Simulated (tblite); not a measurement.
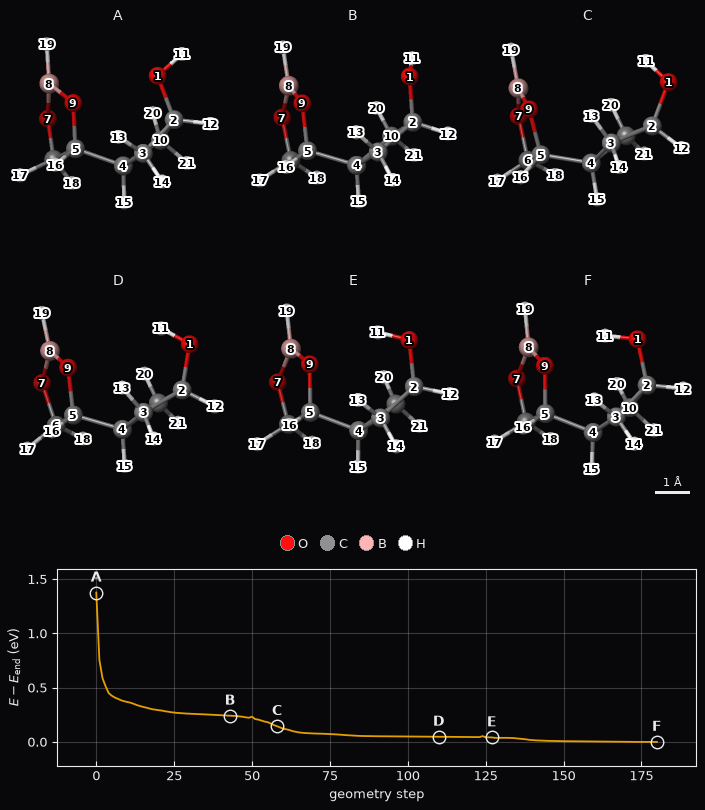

Frames of a relaxation of C6H11BO3, marked on the history of the run. Style: ball-and-stick. Shown from a free direction.

All numbers below come from tblite, GFN2-xTB geometry optimisation, gas phase. 

### What happens along the run?

Over 180 geometry steps the energy falls by 1.376 eV. The largest move after the best rigid fit is that of H11, 1.47 Å. Largest moves by element: H 1.47 Å, O 0.33 Å, B 0.28 Å, C 0.13 Å. Some distances before and after: O7–B8 1.486 → 1.353 Å, B8–O9 1.466 → 1.360 Å, C4–C10 1.476 → 1.540 Å, C5–C6 1.490 → 1.550 Å. Among the angles between lasting bonds that change: O1–C2–H12 114.8° → 106.0°, O7–B8–O9 107.3° → 113.1°, H13–C3–H14 114.8° → 109.5°. Among other motions, torsion angles change about O1–C2 by about 150°, C6–O7 by about 25°. From step 0 to 43: O1 moves most (0.54 Å), energy −1.134 eV. From step 43 to 58: O1 moves most (0.76 Å), energy −0.096 eV. From step 58 to 110: H11 moves most (0.54 Å), energy −0.098 eV. From step 110 to 127: H11 moves most (0.56 Å), energy −0.006 eV. From step 127 to 180: H11 moves most (0.27 Å), energy −0.042 eV.

Time and hardware: the GFN2-xTB geometry optimisation behind this (21 atoms in its input) took 2.3 s of wall time on one thread of Arm Neoverse N1, with a peak memory of 0.18 GiB. The host was shared with other jobs, which can slow a run.
